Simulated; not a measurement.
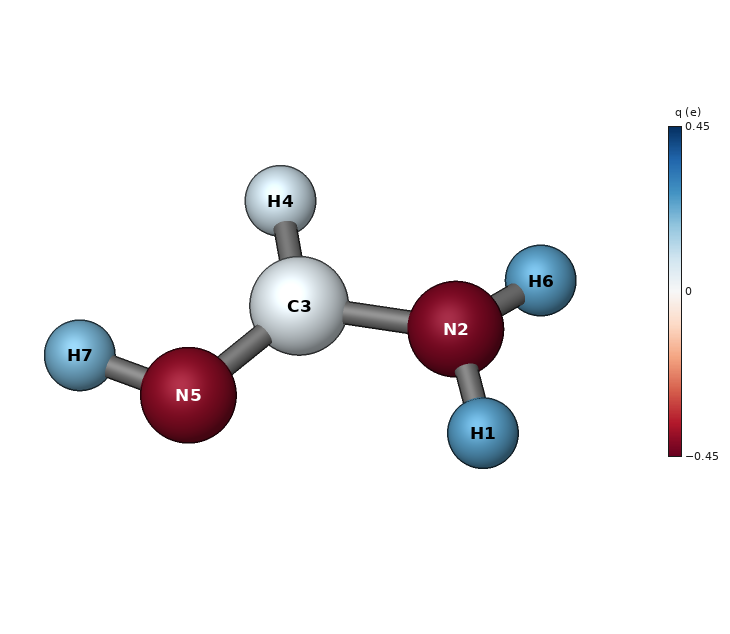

Atoms are coloured by their Mulliken charges. The computed structure is the end point of a PBE0-D4/def2-TZVP optimisation. Method: RKS PBE0-D4/def2-TZVP.

**Which atom carries the highest charge (most positive or least negative)?**

H1 (0.25 e).

**And the lowest?**

N2 (−0.42 e).

Give the Mulliken charges atom by atom.

```json
{"atom": "H1", "value (e)": "0.25"}
{"atom": "N2", "value (e)": "−0.42"}
{"atom": "C3", "value (e)": "0.04"}
{"atom": "H4", "value (e)": "0.09"}
{"atom": "N5", "value (e)": "−0.40"}
{"atom": "H6", "value (e)": "0.24"}
{"atom": "H7", "value (e)": "0.21"}
```

Mulliken values depend strongly on the basis set and can even reverse the polarity of a bond.

Timing: the PBE0-D4/def2-TZVP vibrational analysis behind this (7 atoms in its input) took 9 s on 4 threads of AMD EPYC 9R45. The host was shared, and the program was a development build.
